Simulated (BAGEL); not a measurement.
# C6H12 (2-hexene): PBE0/6-31G(d) (density fitting with cc-pvqz-jkfit, spherical functions)

What is the energy change on altering one bond length of C6H12 (2-hexene) at PBE0/6-31G* (density fitting with cc-pvqz-jkfit, spherical functions)? 

The calculation is run with BAGEL 1.2.2.

2 further runs of the same task are left out: 2 set aside as unsound or not needed. Runs told in other sessions of the task aren't counted.

## 1. The molecule

C6H12 has 18 atoms, charge 0, and is taken as a singlet. SMILES: `C/C=C/CCC`. The shape is that of a PBE0-D4/def2-TZVP optimisation. This is one conformer, not always the lowest.

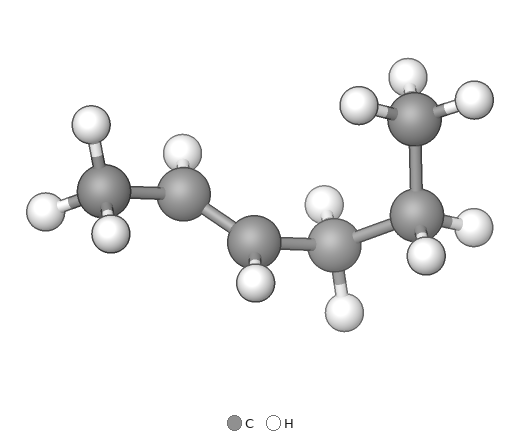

The structure, seen from a chosen angle (carbon grey, hydrogen white).

## 2. A single-point energy at PBE0/6-31G(d) (density fitting with cc-pvqz-jkfit, spherical functions)

dft.json

```json
{ "bagel" : [

{
  "title" : "molecule",
  "basis" : "6-31gs.json",
  "df_basis" : "cc-pvqz-jkfit",
  "angstrom" : true,
  "geometry" : [
    { "atom" : "C", "xyz" : [       0.412050,       0.111350,       2.861110 ] },
    { "atom" : "C", "xyz" : [      -0.081900,      -0.438840,       1.567480 ] },
    { "atom" : "C", "xyz" : [       0.618590,      -0.491420,       0.441260 ] },
    { "atom" : "C", "xyz" : [       0.128830,      -1.036190,      -0.858780 ] },
    { "atom" : "C", "xyz" : [       0.117770,       0.003760,      -1.980020 ] },
    { "atom" : "C", "xyz" : [      -0.865880,       1.134620,      -1.736550 ] },
    { "atom" : "H", "xyz" : [      -0.217960,       0.937310,       3.206890 ] },
    { "atom" : "H", "xyz" : [       0.390590,      -0.648380,       3.649210 ] },
    { "atom" : "H", "xyz" : [       1.436320,       0.479150,       2.772140 ] },
    { "atom" : "H", "xyz" : [      -1.099940,      -0.827630,       1.562460 ] },
    { "atom" : "H", "xyz" : [       1.636260,      -0.097790,       0.441870 ] },
    { "atom" : "H", "xyz" : [       0.770340,      -1.871950,      -1.164020 ] },
    { "atom" : "H", "xyz" : [      -0.879020,      -1.445610,      -0.727530 ] },
    { "atom" : "H", "xyz" : [       1.128240,       0.411850,      -2.098470 ] },
    { "atom" : "H", "xyz" : [      -0.120870,      -0.496920,      -2.923930 ] },
    { "atom" : "H", "xyz" : [      -0.638990,       1.662080,      -0.807120 ] },
    { "atom" : "H", "xyz" : [      -1.887830,       0.752700,      -1.654620 ] },
    { "atom" : "H", "xyz" : [      -0.846590,       1.861910,      -2.551410 ] }
  ]
},

{ "title" : "ks", "xc_func" : "pbe0" },

{ "title" : "print", "file" : "orbitals.molden", "orbitals" : true }

]}
```

The basis set 6-31G* is read from a file made from the Basis Set Exchange's data (not shown).

Launch:

```console
$ BAGEL_NUM_THREADS=1 BAGEL dft.json > dft.out
```

The log of the run:

```text
* using 1 threads per process

  ===============================================================
  ===============================================================

  *** Geometry ***

  { "atom" : "C", "xyz" : [      0.778662,      0.210421,      5.406714 ] },
  { "atom" : "C", "xyz" : [     -0.154769,     -0.829287,      2.962108 ] },
  { "atom" : "C", "xyz" : [      1.168966,     -0.928649,      0.833861 ] },
  { "atom" : "C", "xyz" : [      0.243453,     -1.958115,     -1.622859 ] },
  { "atom" : "C", "xyz" : [      0.222553,      0.007105,     -3.741696 ] },
  { "atom" : "C", "xyz" : [     -1.636276,      2.144121,     -3.281604 ] },
  { "atom" : "H", "xyz" : [     -0.411885,      1.771259,      6.060144 ] },
  { "atom" : "H", "xyz" : [      0.738108,     -1.225261,      6.896007 ] },
  { "atom" : "H", "xyz" : [      2.714251,      0.905462,      5.238585 ] },
  { "atom" : "H", "xyz" : [     -2.078585,     -1.563994,      2.952621 ] },
  { "atom" : "H", "xyz" : [      3.092083,     -0.184796,      0.835013 ] },
  { "atom" : "H", "xyz" : [      1.455732,     -3.537473,     -2.199679 ] },
  { "atom" : "H", "xyz" : [     -1.661107,     -2.731807,     -1.374832 ] },
  { "atom" : "H", "xyz" : [      2.132065,      0.778284,     -3.965534 ] },
  { "atom" : "H", "xyz" : [     -0.228411,     -0.939043,     -5.525427 ] },
  { "atom" : "H", "xyz" : [     -1.207516,      3.140876,     -1.525236 ] },
  { "atom" : "H", "xyz" : [     -3.567482,      1.422397,     -3.126779 ] },
  { "atom" : "H", "xyz" : [     -1.599823,      3.518500,     -4.821466 ] },

  Number of auxiliary basis functions:     1248

  Since a DF basis is specified, we compute 2- and 3-index integrals:
    o Being stored without compression. Storage requirement is 0.116 GB

  Number of basis functions:      108
  Number of electrons      :       48

    * METHOD: MOLECULE                             2.64

  *** Kohn-Sham DFT ***

    * Removing 37979 points whose weight is below 1.00e-10
    * Grid points: 230329

  === Nuclear Repulsion ===
   232.5798913692

       - DIIS with orbital gradients will be used.

  === KS iteration (pbe0 / 6-31gs.json) ===
      0       -177.88993050          0.13595912           1.18
      1       -160.21158062          0.14293651           1.17
      2       -151.35355556          0.21544439           1.18
      3       -197.65096507          0.12031597           1.19
      4       -227.76724387          0.07393611           1.19
      5       -214.05597747          0.10871269           1.18
      6       -235.28273935          0.01693833           1.18
      7       -235.35549523          0.01569573           1.18
      8       -235.54043604          0.00294204           1.18
      9       -235.54654037          0.00137737           1.18
     10       -235.54801915          0.00021406           1.18
     11       -235.54805063          0.00008253           1.20
     12       -235.54805588          0.00002629           1.20
     13       -235.54805641          0.00000549           1.20
     14       -235.54805642          0.00000446           1.20
     15       -235.54805643          0.00000170           1.19
     16       -235.54805643          0.00000034           1.21
     17       -235.54805643          0.00000009           1.21
     18       -235.54805643          0.00000006           1.21
     19       -235.54805643          0.00000002           1.21
     20       -235.54805643          0.00000000           1.21
    * SCF iteration converged.

    * Permanent dipole moment:
           (   -0.010209,     0.002914,    -0.025782) a.u.

    * METHOD: KS                                  27.63

    * METHOD: PRINT                                0.03

  ===============================================================
```

Run time: 31 s. Hardware: 1 thread of Arm Neoverse V1, shared host; peak memory 1.1 GiB.

## 3. The distorted shape

calc.json

```json
{ "bagel": [

{
  "title": "molecule",
  "basis": "6-31gs.json",
  "df_basis": "cc-pvqz-jkfit",
  "angstrom": true,
  "geometry": [
    { "atom": "C", "xyz": [    0.415269,    0.225305,    2.742900 ] },
    { "atom": "C", "xyz": [   -0.078681,   -0.324885,    1.449270 ] },
    { "atom": "C", "xyz": [    0.621809,   -0.377465,    0.323050 ] },
    { "atom": "C", "xyz": [    0.132049,   -0.922235,   -0.976990 ] },
    { "atom": "C", "xyz": [    0.120989,    0.117715,   -2.098230 ] },
    { "atom": "C", "xyz": [   -0.862661,    1.248575,   -1.854760 ] },
    { "atom": "H", "xyz": [   -0.214741,    1.051265,    3.088680 ] },
    { "atom": "H", "xyz": [    0.390590,   -0.648380,    3.649210 ] },
    { "atom": "H", "xyz": [    1.439539,    0.593105,    2.653930 ] },
    { "atom": "H", "xyz": [   -1.096721,   -0.713675,    1.444250 ] },
    { "atom": "H", "xyz": [    1.639479,    0.016165,    0.323660 ] },
    { "atom": "H", "xyz": [    0.773559,   -1.757995,   -1.282230 ] },
    { "atom": "H", "xyz": [   -0.875801,   -1.331655,   -0.845740 ] },
    { "atom": "H", "xyz": [    1.131459,    0.525805,   -2.216680 ] },
    { "atom": "H", "xyz": [   -0.117651,   -0.382965,   -3.042140 ] },
    { "atom": "H", "xyz": [   -0.635771,    1.776035,   -0.925330 ] },
    { "atom": "H", "xyz": [   -1.884611,    0.866655,   -1.772830 ] },
    { "atom": "H", "xyz": [   -0.843371,    1.975865,   -2.669620 ] }
  ]
},
{ "title": "ks", "xc_func": "pbe0" },
{ "title": "print", "file": "orbitals.molden", "orbitals": true }

]}
```

The basis set 6-31G* is read from a file made from the Basis Set Exchange's data (not shown).

Launch:

```console
$ BAGEL_NUM_THREADS=1 BAGEL calc.json > calc.out
```

The log of the run:

```text
* using 1 threads per process

  ===============================================================
  ===============================================================

  *** Geometry ***

  { "atom" : "C", "xyz" : [      0.784745,      0.425765,      5.183330 ] },
  { "atom" : "C", "xyz" : [     -0.148686,     -0.613944,      2.738723 ] },
  { "atom" : "C", "xyz" : [      1.175049,     -0.713305,      0.610476 ] },
  { "atom" : "C", "xyz" : [      0.249536,     -1.742772,     -1.846244 ] },
  { "atom" : "C", "xyz" : [      0.228636,      0.222449,     -3.965080 ] },
  { "atom" : "C", "xyz" : [     -1.630193,      2.359465,     -3.504988 ] },
  { "atom" : "H", "xyz" : [     -0.405802,      1.986603,      5.836759 ] },
  { "atom" : "H", "xyz" : [      0.738108,     -1.225261,      6.896007 ] },
  { "atom" : "H", "xyz" : [      2.720334,      1.120806,      5.015201 ] },
  { "atom" : "H", "xyz" : [     -2.072502,     -1.348650,      2.729237 ] },
  { "atom" : "H", "xyz" : [      3.098166,      0.030547,      0.611629 ] },
  { "atom" : "H", "xyz" : [      1.461815,     -3.322129,     -2.423064 ] },
  { "atom" : "H", "xyz" : [     -1.655024,     -2.516463,     -1.598217 ] },
  { "atom" : "H", "xyz" : [      2.138148,      0.993627,     -4.188918 ] },
  { "atom" : "H", "xyz" : [     -0.222328,     -0.723699,     -5.748811 ] },
  { "atom" : "H", "xyz" : [     -1.201433,      3.356220,     -1.748620 ] },
  { "atom" : "H", "xyz" : [     -3.561399,      1.637741,     -3.350163 ] },
  { "atom" : "H", "xyz" : [     -1.593740,      3.733844,     -5.044851 ] },

  Number of auxiliary basis functions:     1248

  Since a DF basis is specified, we compute 2- and 3-index integrals:
    o Being stored without compression. Storage requirement is 0.116 GB

  Number of basis functions:      108
  Number of electrons      :       48

    * METHOD: MOLECULE                             2.64

  *** Kohn-Sham DFT ***

    * Removing 37728 points whose weight is below 1.00e-10
    * Grid points: 230580

  === Nuclear Repulsion ===
   231.9699216979

       - DIIS with orbital gradients will be used.

  === KS iteration (pbe0 / 6-31gs.json) ===
      0       -178.01593602          0.13593430           1.20
      1       -160.46089951          0.14290377           1.19
      2       -152.02233793          0.21525159           1.19
      3       -198.22833560          0.11968460           1.19
      4       -228.92355253          0.06863649           1.18
      5       -214.18633676          0.10794233           1.18
      6       -235.31824808          0.01527581           1.18
      7       -235.39428288          0.01352254           1.19
      8       -235.52833114          0.00303261           1.18
      9       -235.53500995          0.00134045           1.18
     10       -235.53641643          0.00016589           1.17
     11       -235.53643497          0.00006231           1.18
     12       -235.53643746          0.00002997           1.17
     13       -235.53643818          0.00000581           1.17
     14       -235.53643819          0.00000495           1.16
     15       -235.53643820          0.00000171           1.16
     16       -235.53643820          0.00000034           1.16
     17       -235.53643821          0.00000007           1.16
     18       -235.53643821          0.00000005           1.16
     19       -235.53643820          0.00000001           1.16
     20       -235.53643820          0.00000000           1.16
    * SCF iteration converged.

    * Permanent dipole moment:
           (   -0.009319,    -0.026645,     0.039057) a.u.

    * METHOD: KS                                  27.22

    * METHOD: PRINT                                0.03

  ===============================================================
```

It took 30 s on 1 thread of Arm Neoverse V1, shared host; peak memory 1.1 GiB.

## 4. Results

At PBE0/6-31G* (density fitting with cc-pvqz-jkfit, spherical functions):

| quantity | value |
| --- | --- |
| first shape: total energy | -235.54806 Eh |
| first shape: dipole moment | 0.07 D |
| first shape: HOMO energy | -6.67 eV |
| first shape: LUMO energy | 1.14 eV |
| first shape: HOMO–LUMO gap | 7.81 eV |
| distorted shape: total energy | -235.53644 Eh |
| distorted shape: dipole moment | 0.12 D |
| distorted shape: HOMO energy | -6.68 eV |
| distorted shape: LUMO energy | 1.01 eV |
| distorted shape: HOMO–LUMO gap | 7.69 eV |
| energy change with the C1–H8 bond stretched from 1.095 to 1.259 Å | 0.316 eV |

**Reading.** With the C1–H8 bond stretched from 1.095 to 1.259 Å the energy rises by 0.32 eV (7.3 kcal/mol). The first shape isn't relaxed at this level, so the change isn't measured from a minimum.
